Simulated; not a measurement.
```tsv
atom	x (Å)	y (Å)	z (Å)
B	-0.3606	1.9928	0.0219
H	0.6365	2.6300	-0.1525
O	-0.5412	0.8693	-0.7265
O	-1.3168	2.3486	0.9332
H	1.4562	-1.3803	0.7933
Si	0.8115	-2.2767	-0.1987
H	-1.3797	0.4313	-0.5069
H	-1.0851	3.1596	1.4051
H	1.2281	-1.9104	-1.5744
H	-0.6678	-2.1835	-0.0743
H	1.2190	-3.6806	0.0797
```

Computed with RKS B3LYP/6-31G*.

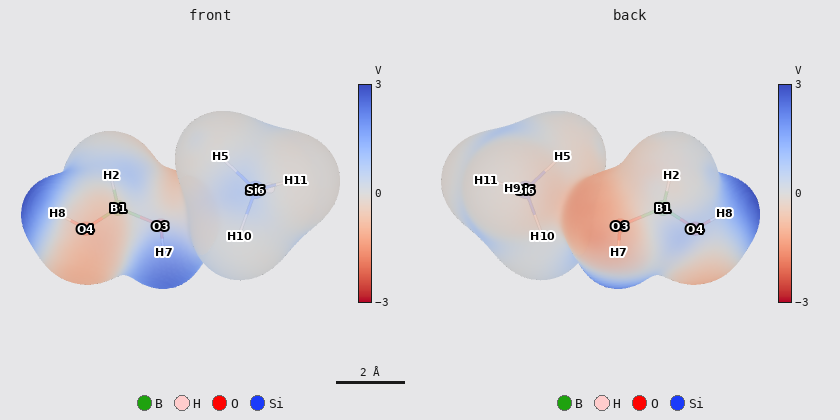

BH3O2···SiH4. The electrostatic potential painted on the density surface at 0.002 e/bohr³, seen from the front and from behind; the colour scale runs from red (negative) to blue (positive).

**Which sites attract a positive test charge, and which a negative one?**

A positive charge is drawn to the negative regions and a negative charge to the positive ones. The most negative region (about −1.4 V) lies over O3, the most positive (about +2.8 V) over H8. O3 is a likely acceptor of a hydrogen bond.

Time and hardware: the B3LYP/6-31G* relaxation behind this (11 atoms in its input) took 50 s (wall time) on 2 threads of Arm Neoverse V2, with a peak memory of 0.15 GiB. The host was shared with other jobs. The program was a development build.
